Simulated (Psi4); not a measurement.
Single-point calculation, with input and output: GaH2ClO (part 1 of 2)

The run: single-point calculation of GaH2ClO. Method and program: PBE0/def2-SVP, UKS, dispersion D4 (Psi4 1.11).

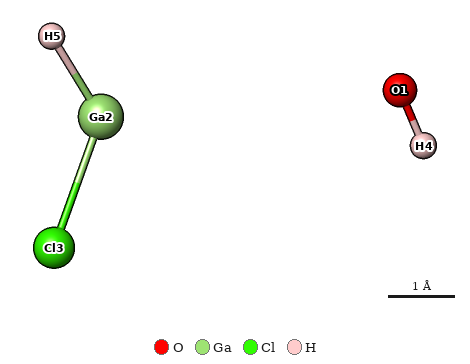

**Figure 1.** The structure (ball-and-stick view, seen at a tilt; atoms are numbered from 1 in the order of the input). Sticks mark near contacts.

Results in brief

| quantity | value |
| --- | --- |
| outcome | converged |
| total energy | −2460.454127 hartree |
| dispersion energy | −0.001570 hartree |
| basis functions | 74 |
| ⟨S²⟩ | 1.004 |
| HOMO | −5.90 eV |
| LUMO | −3.57 eV |
| dipole moment | 1.29 D |
| hardware | 1 thread of Intel Xeon (Sapphire Rapids), 32 GiB of memory available, shared host |
| wall time | 9.3 s |
| peak memory | 0.37 GiB |

Further notes kept with the run: spin contaminated. ⟨S²⟩ is 1.00 against 0.00 for a pure state: the solution is spin-contaminated.

Input file (input.inp)
```
memory 1600 mb

molecule {
  0 1
  O
  Ga 1 R2
  Cl 2 R3 1 A3
  H 1 R4 2 A4 3 D4
  H 2 R5 3 A5 1 D5

  R2 = 5.3165
  R3 = 2.144934
  A3 = 115.03345
  R4 = 0.960472
  A4 = 113.49163
  D4 = 0.02628
  R5 = 1.541363
  A5 = 122.51022
  D5 = -179.99779
  symmetry c1
}

set basis def2-SVP
set reference uks
set guess_mix true

set reference uhf
set stability_analysis follow
set max_attempts 5
energy("scf")
set reference uks
set stability_analysis none
set guess read
set guess_mix false

result = energy("pbe0-d4")
```

Run as:
```bash
psi4 input.inp input.out -n 1
```

What the program printed
```
Psi4 1.11 release

   => Loading Basis Set <=

    Name: DEF2-SVP
    Role: ORBITAL
    Keyword: BASIS

         ---------------------------------------------------------
                                   SCF
                              UHF Reference
                        1 Threads,   1525 MiB Core
         ---------------------------------------------------------

  ==> Geometry <==

    Molecular point group: c1
    Full point group: C1

    Geometry (in Angstrom), charge = 0, multiplicity = 1:

       Center              X                  Y                   Z               Mass
    ------------   -----------------  -----------------  -----------------  -----------------
         O            0.000002925737     0.554012387222    -4.839007423744    15.994914619570
         GA           0.000002925737     0.554012387222     0.477492576256    68.925573500000
         CL           0.000002925737    -1.389428449088     1.385115614811    34.968852682000
         H           -0.000401103496    -0.326853982827    -5.221866063011     1.007825032230
         H            0.000053062282     1.854615600085     1.304675251332     1.007825032230

  Running in c1 symmetry.

  Rotational constants: A =      0.21538  B =      0.03335  C =      0.02888 [cm^-1]
  Rotational constants: A =   6456.82007  B =    999.93104  C =    865.84287 [MHz]
  Nuclear repulsion =  188.500794761409253

  Charge       = 0
  Multiplicity = 1
  Electrons    = 58
  Nalpha       = 29
  Nbeta        = 29

  ==> Algorithm <==

  SCF Algorithm Type is DF.
  DIIS enabled.
  MOM disabled.
  Fractional occupation disabled.
  Guess Type is SAD.
  Energy threshold   = 1.00e-06
  Density threshold  = 1.00e-06
  Integral threshold = 1.00e-12

  ==> Primary Basis <==

  Basis Set: DEF2-SVP
    Blend: DEF2-SVP
    Number of shells: 32
    Number of basis functions: 74
    Number of Cartesian functions: 79
    Spherical Harmonics?: true
    Max angular momentum: 2

   => Loading Basis Set <=

    Name: (DEF2-SVP AUX)
    Role: JKFIT
    Keyword: DF_BASIS_SCF

  ==> Integral Setup <==

  DFHelper Memory: AOs need 0.020 GiB; user supplied 1.118 GiB.
  SCF_SUBTYPE=INCORE selected. In-core MEM_DF algorithm will be used.
  Using in-core AOs.

  ==> MemDFJK: Density-Fitted J/K Matrices <==

    J tasked:                   Yes
    K tasked:                   Yes
    wK tasked:                   No
    Memory [MiB]:              1144
    Algorithm:                 Core
    Schwarz Cutoff:           1E-12
    Mask sparsity (%):      21.6947
    Fitting Condition:        1E-10

   => Auxiliary Basis Set <=

  Basis Set: (DEF2-SVP AUX)
    Blend: DEF2-UNIVERSAL-JKFIT
    Number of shells: 135
    Number of basis functions: 507
    Number of Cartesian functions: 659
    Spherical Harmonics?: true
    Max angular momentum: 5

  Minimum eigenvalue in the overlap matrix is 2.9760913830E-02.
  Reciprocal condition number of the overlap matrix is 8.9706207091E-03.
    Using symmetric orthogonalization.

  ==> Pre-Iterations <==

  SCF Guess: Superposition of Atomic Densities via on-the-fly atomic UHF (no occupation information).

   -------------------------
    Irrep   Nso     Nmo
   -------------------------
     A         74      74
   -------------------------
    Total      74      74
   -------------------------

  ==> Iterations <==

                           Total Energy        Delta E     RMS |[F,P]|

   @DF-UHF iter SAD: -2453.07762462298479   -2.45308e+03   0.00000e+00
  Mixing beta HOMO/LUMO orbitals (29,30)
   @DF-UHF iter   1: -2456.56759997011159   -3.48998e+00   3.08121e-02 ADIIS/DIIS
   @DF-UHF iter   2: -2453.16933093349553    3.39827e+00   3.33808e-02 ADIIS/DIIS
   @DF-UHF iter   3: -2422.88719969908834    3.02821e+01   4.16614e-02 ADIIS/DIIS
   @DF-UHF iter   4: -2454.02430291152723   -3.11371e+01   1.94980e-02 ADIIS/DIIS
   @DF-UHF iter   5: -2457.30914319327803   -3.28484e+00   1.80592e-02 ADIIS/DIIS
   @DF-UHF iter   6: -2457.90064316699636   -5.91500e-01   7.68399e-03 ADIIS/DIIS
   @DF-UHF iter   7: -2457.99283231635536   -9.21891e-02   4.60048e-03 ADIIS/DIIS
   @DF-UHF iter   8: -2458.05824723662408   -6.54149e-02   8.39287e-04 ADIIS/DIIS
   @DF-UHF iter   9: -2458.07204259592208   -1.37954e-02   2.62080e-03 ADIIS/DIIS
   @DF-UHF iter  10: -2458.07598339098377   -3.94080e-03   2.27390e-03 ADIIS/DIIS
   @DF-UHF iter  11: -2458.08731103562104   -1.13276e-02   8.26870e-04 ADIIS/DIIS
   @DF-UHF iter  12: -2458.08893900386693   -1.62797e-03   2.67531e-04 ADIIS/DIIS
   @DF-UHF iter  13: -2458.08912413650705   -1.85133e-04   9.72022e-05 DIIS
   @DF-UHF iter  14: -2458.08911861393835    5.52257e-06   1.10259e-04 ADIIS/DIIS
   @DF-UHF iter  15: -2458.08914074445875   -2.21305e-05   3.26311e-05 DIIS
   @DF-UHF iter  16: -2458.08914665556040   -5.91110e-06   2.63240e-05 DIIS
   @DF-UHF iter  17: -2458.08913859964878    8.05591e-06   2.02944e-05 DIIS
   @DF-UHF iter  18: -2458.08912316143187    1.54382e-05   7.88206e-06 DIIS
   @DF-UHF iter  19: -2458.08912185557847    1.30585e-06   2.21728e-06 DIIS
   @DF-UHF iter  20: -2458.08912187027681   -1.46983e-08   1.10473e-06 DIIS
   @DF-UHF iter  21: -2458.08912189056537   -2.02886e-08   3.10795e-07 DIIS
  Energy and wave function converged.

    Negative totally symmetric eigenvalue detected: -0.361979
    Wavefunction unstable!
    Lowest UHF->UHF stability eigenvalues:
       A -0.361979

    Rotating orbitals by 0.5 * pi / 2 radians along unstable eigenvector.
    Running SCF again with the rotated orbitals.
   @DF-UHF iter  22: -2458.09107674574761   -2.45809e+03   5.29010e-03 ADIIS/DIIS
   @DF-UHF iter  23: -2458.26825043118788   -1.77174e-01   2.51568e-03 ADIIS/DIIS
   @DF-UHF iter  24: -2458.28516802566719   -1.69176e-02   4.73678e-04 ADIIS/DIIS
   @DF-UHF iter  25: -2458.28628211834712   -1.11409e-03   1.53017e-04 ADIIS/DIIS
   @DF-UHF iter  26: -2458.28638750166556   -1.05383e-04   7.04169e-05 DIIS
   @DF-UHF iter  27: -2458.28642381336931   -3.63117e-05   2.65720e-05 DIIS
   @DF-UHF iter  28: -2458.28643356827706   -9.75491e-06   1.11154e-05 DIIS
   @DF-UHF iter  29: -2458.28643532341493   -1.75514e-06   6.81581e-06 DIIS
   @DF-UHF iter  30: -2458.28643621760284   -8.94188e-07   3.65280e-06 DIIS
   @DF-UHF iter  31: -2458.28643654307416   -3.25471e-07   1.34666e-06 DIIS
   @DF-UHF iter  32: -2458.28643657669500   -3.36208e-08   5.25696e-07 DIIS
    Wavefunction stable under totally symmetric rotations.
    Lowest totally symmetric eigenvalue: 0.000012
    Lowest UHF->UHF stability eigenvalues:
       A 0.000012

    Stability analysis over.

  ==> Post-Iterations <==

   @Spin Contamination Metric:   1.012004265E+00
   @S^2 Expected:                0.000000000E+00
   @S^2 Observed:                1.012004265E+00
   @S   Expected:                0.000000000E+00
   @S   Observed:                0.000000000E+00

    Orbital Energies [Eh]
    ---------------------

    Alpha Occupied:

       1A   -378.816979     2A   -104.768876     3A    -48.186821
       4A    -42.526970     5A    -42.526044     6A    -42.524422
       7A    -20.582310     8A    -10.532335     9A     -8.007924
      10A     -8.004304    11A     -8.004134    12A     -6.429797
      13A     -4.524816    14A     -4.522679    15A     -4.518593
      16A     -1.238745    17A     -1.233513    18A     -1.230758
      19A     -1.229838    20A     -1.228394    21A     -1.206243
      22A     -1.058221    23A     -0.630152    24A     -0.602665
      25A     -0.507508    26A     -0.496045    27A     -0.454847
      28A     -0.453483    29A     -0.312098

    Alpha Virtual:

      30A      0.029820    31A      0.126057    32A      0.131907
      33A      0.174896    34A      0.185987    35A      0.210877
      36A      0.374563    37A      0.400012    38A      0.412522
      39A      0.472969    40A      0.479612    41A      0.504228
      42A      0.569911    43A      0.630252    44A      0.820398
      45A      0.841276    46A      0.933820    47A      1.060933
      48A      1.067329    49A      1.095244    50A      1.116243
      51A      1.155768    52A      1.168712    53A      1.186732
      54A      1.255124    55A      1.273737    56A      1.295768
      57A      1.306379    58A      1.545850    59A      1.660024
      60A      1.673242    61A      1.810640    62A      1.858560
      63A      2.043742    64A      2.344564    65A      2.360312
      66A      2.379546    67A      2.462405    68A      2.537948
      69A      2.761366    70A      3.023100    71A      3.024791
      72A      3.337054    73A      3.361048    74A      4.082356

    Beta Occupied:

       1A   -378.814877     2A   -104.767714     3A    -48.185398
       4A    -42.527020     5A    -42.524615     6A    -42.523477
       7A    -20.623370     8A    -10.531035     9A     -8.004809
      10A     -8.003735    11A     -8.002174    12A     -6.424583
      13A     -4.522855    14A     -4.519418    15A     -4.514853
      16A     -1.359900    17A     -1.236930    18A     -1.232079
      19A     -1.228430    20A     -1.228223    21A     -1.225087
      22A     -1.048952    23A     -0.674675    24A     -0.647569
      25A     -0.563494    26A     -0.553832    27A     -0.462459
      28A     -0.452602    29A     -0.442477

    Beta Virtual:

      30A      0.031609    31A      0.056008    32A      0.142725
      33A      0.178183    34A      0.195221    35A      0.235108
      36A      0.414734    37A      0.415661    38A      0.438244
      39A      0.499195    40A      0.528161    41A      0.529279
      42A      0.592618    43A      0.648404    44A      0.808406
      45A      0.845184    46A      0.962101    47A      1.064395
      48A      1.069256    49A      1.101273    50A      1.102464
      51A      1.123650    52A      1.132375    53A      1.162637
      54A      1.176807    55A      1.256556    56A      1.263029
      57A      1.287260    58A      1.552580    59A      1.640582
      60A      1.662499    61A      1.833817    62A      1.882704
      63A      2.059663    64A      2.358393    65A      2.376595
      66A      2.386372    67A      2.471371    68A      2.512404
      69A      2.775588    70A      2.901307    71A      2.902927
      72A      3.260514    73A      3.320879    74A      4.050296

    Final Occupation by Irrep:
              A
    DOCC [    29 ]
    SOCC [     0 ]
    NA   [    29 ]
    NB   [    29 ]

  @DF-UHF Final Energy: -2458.28643657669500

   => Energetics <=

    Nuclear Repulsion Energy =            188.5007947614092529
    One-Electron Energy =               -3800.3683697774922621
    Two-Electron Energy =                1153.5811384393880417
    Total Energy =                      -2458.2864365766945411

  UHF NO Occupations:
  HONO-2 :   27  A 1.9983260
  HONO-1 :   28  A 1.9971075
  HONO-0 :   29  A 1.0128632
  LUNO+0 :   30  A 0.9871368
  LUNO+1 :   31  A 0.0028925
  LUNO+2 :   32  A 0.0016740
  LUNO+3 :   33  A 0.0004984

Computation Completed

Properties will be evaluated at   0.000000,   0.000000,   0.000000 [a0]

Properties computed using the SCF density matrix

 Multipole Moments:

 ------------------------------------------------------------------------------------
     Multipole            Electronic (a.u.)      Nuclear  (a.u.)        Total (a.u.)
 ------------------------------------------------------------------------------------
```
